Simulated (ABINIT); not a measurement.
# Run report: Al₂VH, hubbard response calculation (part 1 of 3)

The run: hubbard response calculation of Al₂VH (P-4m2, 4 atoms in the cell). Method and program: Kohn-Sham DFT of a periodic cell, LDA, DFT+U, JTH PAW LDA v2.0, spin-polarised (ABINIT 10.8.3).

The structure was made by swapping elements on the sites of another compound; it need not be a known phase.

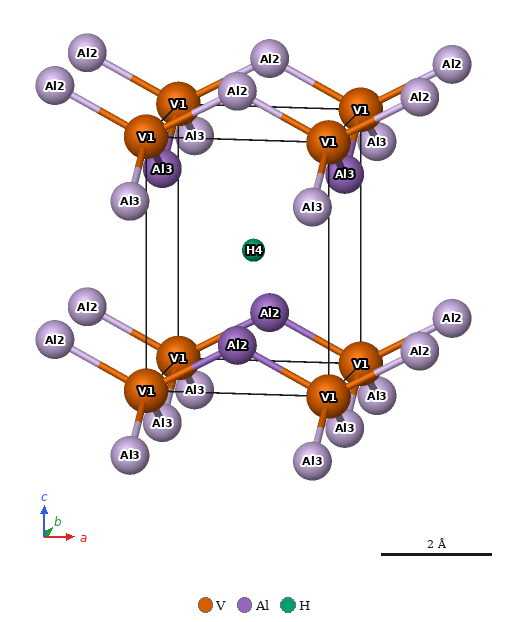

Figure 1. The input geometry (ball-and-stick view of the cell of the calculation, seen slightly off an axis; neighbours outside the cell are drawn fainter; atoms are numbered from 1 in the order of the input). An atom can appear more than once, as a periodic image.

**Input**
```
# Datasets
ndtset 2

# Pseudopotentials
pp_dirpath "./"
pseudos "V.LDA_PW-JTH.xml, Al.LDA_PW-JTH.xml, H.LDA_PW-JTH.xml"

# Structure
acell 3*1.0
rprim
     6.3727710879     0.0000000000     0.0000000000
     0.0000000000     6.3727710879     0.0000000000
     0.0000000000     0.0000000000     8.8824877435
ntypat 3
znucl 23 13 1
natom 4
typat 1 2 2 3
xred
            0.0            0.0            0.0
            1/2            0.0   0.1900000000
            0.0            1/2   0.8100000000
            1/2            1/2            1/2

# Plane-wave basis
ecut 25.0
pawecutdg 47.0
pawovlp 30

# k points
kptopt 2
ngkpt 4 4 3
nshiftk 1
shiftk 0.0 0.0 0.0

# Exchange and correlation
ixc 7

# Bands and occupations
nband 15
occopt 3
tsmear 0.00183747

# Spin
nsppol 2
spinat
     0.0000000000     0.0000000000     2.0000000000
     0.0000000000     0.0000000000     0.0000000000
     0.0000000000     0.0000000000     0.0000000000
     0.0000000000     0.0000000000     0.0000000000
nsym 1

# DFT+U
usepawu 1
lpawu 2 -1 -1
upawu 0.0 0.0 0.0 eV
jpawu 0.0 0.0 0.0 eV
dmatpuopt 2

# SCF cycle
nstep 120
tolvrs 1.0e-9

# Output
prteig 0
prtebands 0
prtden 0
prtwf 0

# Linear response
irdwfk 1
macro_uj 4
pawujat 1
pawujv1 -0.1 eV
pawujv2 0.1 eV
```

**File gs.abi**
```
# Pseudopotentials
pp_dirpath "./"
pseudos "V.LDA_PW-JTH.xml, Al.LDA_PW-JTH.xml, H.LDA_PW-JTH.xml"

# Structure
acell 3*1.0
rprim
     6.3727710879     0.0000000000     0.0000000000
     0.0000000000     6.3727710879     0.0000000000
     0.0000000000     0.0000000000     8.8824877435
ntypat 3
znucl 23 13 1
natom 4
typat 1 2 2 3
xred
            0.0            0.0            0.0
            1/2            0.0   0.1900000000
            0.0            1/2   0.8100000000
            1/2            1/2            1/2

# Plane-wave basis
ecut 25.0
pawecutdg 47.0
pawovlp 30

# k points
kptopt 2
ngkpt 4 4 3
nshiftk 1
shiftk 0.0 0.0 0.0

# Exchange and correlation
ixc 7

# Bands and occupations
nband 15
occopt 3
tsmear 0.00183747

# Spin
nsppol 2
spinat
     0.0000000000     0.0000000000     2.0000000000
     0.0000000000     0.0000000000     0.0000000000
     0.0000000000     0.0000000000     0.0000000000
     0.0000000000     0.0000000000     0.0000000000
nsym 1

# DFT+U
usepawu 1
lpawu 2 -1 -1
upawu 0.0 0.0 0.0 eV
jpawu 0.0 0.0 0.0 eV
dmatpuopt 2

# SCF cycle
nstep 120
tolvrs 1.0e-9

# Output
prteig 0
prtebands 0
prtden 0
```

Machine: 1 thread of Arm Neoverse V2, 112 GiB of memory available, shared host.

Run as:
```bash
abinit gs.abi > log 2>&1
ln -s gso_WFK runi_DS1_WFK
ln -s gso_WFK runi_DS2_WFK
abinit run.abi > log 2>&1
lruj runo_DS1_LRUJ.nc runo_DS2_LRUJ.nc > lruj.log 2>&1
```

**What the program printed**
```
.Version 10.8.3 of ABINIT
 DATASET    1 : space group P1 (#  1); Bravais aP (primitive triclinic)
================================================================================
 Values of the parameters that define the memory need for DATASET  1.
     intxc =       0    ionmov =       0      iscf =      17    lmnmax =      18
     lnmax =       6     mgfft =      40  mpssoang =       3    mqgrid =    3001
     natom =       4  nloc_mem =       2    nspden =       2   nspinor =       1
    nsppol =       2      nsym =       1    n1xccc =       1    ntypat =       3
    occopt =       3   xclevel =       1
       mpw =        2184          nfft =       36000          nkpt =          26
 PAW method is used; the additional fine FFT grid is defined by:
   mgfftf=        60    nfftf =     96000
================================================================================
================================================================================

 DATASET    2 : space group P1 (#  1); Bravais aP (primitive triclinic)
================================================================================
 Values of the parameters that define the memory need for DATASET  2.
     intxc =       0    ionmov =       0      iscf =      17    lmnmax =      18
     lnmax =       6     mgfft =      40  mpssoang =       3    mqgrid =    3001
     natom =       4  nloc_mem =       2    nspden =       2   nspinor =       1
    nsppol =       2      nsym =       1    n1xccc =       1    ntypat =       3
    occopt =       3   xclevel =       1
       mpw =        2184          nfft =       36000          nkpt =          26
 PAW method is used; the additional fine FFT grid is defined by:
   mgfftf=        60    nfftf =     96000
================================================================================
================================================================================

--------------------------------------------------------------------------------
------------- Echo of variables that govern the present computation ------------
--------------------------------------------------------------------------------
 -outvars: echo values of preprocessed input variables --------
            acell      1.0000000000E+00  1.0000000000E+00  1.0000000000E+00 Bohr
              amu      5.09415000E+01  2.69815390E+01  1.00794000E+00
         atvshift1      -0.00367   -0.00367   -0.00367   -0.00367   -0.00367
                         0.00367    0.00367    0.00367    0.00367    0.00367
                         0.00000    0.00000    0.00000    0.00000    0.00000
                         0.00000    0.00000    0.00000    0.00000    0.00000
                         0.00000    0.00000    0.00000    0.00000    0.00000
                         0.00000    0.00000    0.00000    0.00000    0.00000
                         0.00000    0.00000    0.00000    0.00000    0.00000
                         0.00000    0.00000    0.00000    0.00000    0.00000
         atvshift2       0.00367    0.00367    0.00367    0.00367    0.00367
                        -0.00367   -0.00367   -0.00367   -0.00367   -0.00367
                         0.00000    0.00000    0.00000    0.00000    0.00000
                         0.00000    0.00000    0.00000    0.00000    0.00000
                         0.00000    0.00000    0.00000    0.00000    0.00000
                         0.00000    0.00000    0.00000    0.00000    0.00000
                         0.00000    0.00000    0.00000    0.00000    0.00000
                         0.00000    0.00000    0.00000    0.00000    0.00000
           diemix      4.50000000E-01
             ecut      2.50000000E+01 Hartree
           irdwfk           1
              ixc           7
           jdtset        1    2
           kptopt           2
         kptrlatt        4    0    0      0    4    0      0    0    3
          kptrlen      2.54910844E+01
            lpawu           2      -1      -1
         macro_uj        4
            natom           4
            nband          15
        natvshift        5
           ndtset           2
            ngfft          30      30      40
          ngfftdg          40      40      60
             nkpt          26
           nspden           2
           nsppol           2
            nstep         120
             nsym           1
           ntypat           3
           occopt           3
        pawecutdg      4.70000000E+01 Hartree
          pawovlp      3.0000000000E+01
           pawujv1    -3.6749322176E-03 Hartree
           pawujv2     3.6749322176E-03 Hartree
           prtden           0
        prtebands           0
           prteig           0
            prtwf           0
            rprim      6.3727710879E+00  0.0000000000E+00  0.0000000000E+00
                       0.0000000000E+00  6.3727710879E+00  0.0000000000E+00
                       0.0000000000E+00  0.0000000000E+00  8.8824877435E+00
          spgroup           1
           spinat      0.0000000000E+00  0.0000000000E+00  2.0000000000E+00
                       0.0000000000E+00  0.0000000000E+00  0.0000000000E+00
                       0.0000000000E+00  0.0000000000E+00  0.0000000000E+00
                       0.0000000000E+00  0.0000000000E+00  0.0000000000E+00
           tolvrs      1.00000000E-09
           tsmear      1.83747000E-03 Hartree
            typat      1  2  2  3
          usepawu           1
           useylm           1
           xangst      0.0000000000E+00  0.0000000000E+00  0.0000000000E+00
                       1.6861626139E+00  0.0000000000E+00  8.9307791649E-01
                       0.0000000000E+00  1.6861626139E+00  3.8073321703E+00
                       1.6861626139E+00  1.6861626139E+00  2.3502050434E+00
            xcart      0.0000000000E+00  0.0000000000E+00  0.0000000000E+00
                       3.1863855439E+00  0.0000000000E+00  1.6876726713E+00
                       0.0000000000E+00  3.1863855439E+00  7.1948150722E+00
                       3.1863855439E+00  3.1863855439E+00  4.4412438717E+00
             xred      0.0000000000E+00  0.0000000000E+00  0.0000000000E+00
                       5.0000000000E-01  0.0000000000E+00  1.9000000000E-01
                       0.0000000000E+00  5.0000000000E-01  8.1000000000E-01
                       5.0000000000E-01  5.0000000000E-01  5.0000000000E-01
            znucl       23.00000   13.00000    1.00000

================================================================================

 chkinp: Checking input parameters for consistency, jdtset=   1.

 chkinp: Checking input parameters for consistency, jdtset=   2.

================================================================================
== DATASET  1 ==================================================================

--- !DatasetInfo
iteration_state: {dtset: 1, }
dimensions: {natom: 4, nkpt: 26, mband: 15, nsppol: 2, nspinor: 1, nspden: 2, mpw: 2184, }
cutoff_energies: {ecut:  25.0, pawecutdg:  47.0, }
electrons: {nelect:   2.00000000E+01, charge:   0.00000000E+00, occopt:   3.00000000E+00, tsmear:   1.83747000E-03, }
meta: {optdriver: 0, ionmov: 0, optcell: 0, iscf: 17, paral_kgb: 0, }
...

 Exchange-correlation functional for the present dataset will be:
  LDA: Perdew-Wang 92 LSD fit to Ceperley-Alder data - ixc=7
  J.P.Perdew and Y.Wang, PRB 45, 13244 (1992)

 Real(R)+Recip(G) space primitive vectors, cartesian coordinates (Bohr,Bohr^-1):
 R(1)=  6.3727711  0.0000000  0.0000000  G(1)=  0.1569176  0.0000000  0.0000000
 R(2)=  0.0000000  6.3727711  0.0000000  G(2)=  0.0000000  0.1569176  0.0000000
 R(3)=  0.0000000  0.0000000  8.8824877  G(3)=  0.0000000  0.0000000  0.1125811
 Unit cell volume ucvol=  3.6073747E+02 bohr^3
 Angles (23,13,12)=  9.00000000E+01  9.00000000E+01  9.00000000E+01 degrees

 Coarse grid specifications (used for wave-functions):

 getcut: wavevector=  0.0000  0.0000  0.0000  ngfft=  30  30  40
         ecut(hartree)=     25.000   => boxcut(ratio)=   2.00074

 Fine grid specifications (used for densities):

 getcut: wavevector=  0.0000  0.0000  0.0000  ngfft=  40  40  60
         ecut(hartree)=     47.000   => boxcut(ratio)=   2.03384

--- Pseudopotential description ------------------------------------------------
- pspini: atom type   1  psp file is ./V.LDA_PW-JTH.xml
 Pseudopotential format is: paw10
 basis_size (lnmax)=  6 (lmn_size= 18), orbitals=   0   0   1   1   2   2
 Spheres core radius: rc_sph= 2.21062609
 Shapefunction is BESSEL type: shapef(r,l)=aa(1,l)*jl(q(1,l)*r)+aa(2,l)*jl(q(2,l)*r)
 Radius for shape functions =  2.01138968
 Compensation charge density is not taken into account in XC energy/potential

- pspini: atom type   2  psp file is ./Al.LDA_PW-JTH.xml
 Pseudopotential format is: paw10
 basis_size (lnmax)=  4 (lmn_size=  8), orbitals=   0   0   1   1
 Spheres core radius: rc_sph= 1.90363307
 Shapefunction is SIN type: shapef(r)=[sin(pi*r/rshp)/(pi*r/rshp)]**2
 Radius for shape functions =  1.60786206
 Compensation charge density is not taken into account in XC energy/potential

- pspini: atom type   3  psp file is ./H.LDA_PW-JTH.xml
 Pseudopotential format is: paw10
 basis_size (lnmax)=  3 (lmn_size=  5), orbitals=   0   0   1
 Spheres core radius: rc_sph= 0.99495033
 Shapefunction is SIN type: shapef(r)=[sin(pi*r/rshp)/(pi*r/rshp)]**2
 Radius for shape functions =  0.79672474
 Compensation charge density is not taken into account in XC energy/potential

   2.55825269E+02                                ecore*ucvol(ha*bohr**3)
--------------------------------------------------------------------------------

-inwffil : will read wavefunctions from disk file runi_DS1_WFK

 ******************************************
 DFT+U Method used: FLL
 ******************************************

================================================================================

--- !BeginCycle
iteration_state: {dtset: 1, }
solver: {iscf: 17, nstep: 120, nline: 4, wfoptalg: 10, }
tolerances: {tolvrs: 1.00E-09, }
...
```

Time and hardware: the ABINIT run behind this (4 atoms in its input) needed 3 min on one thread of Arm Neoverse V2. The machine was shared with other jobs, which can slow a run.
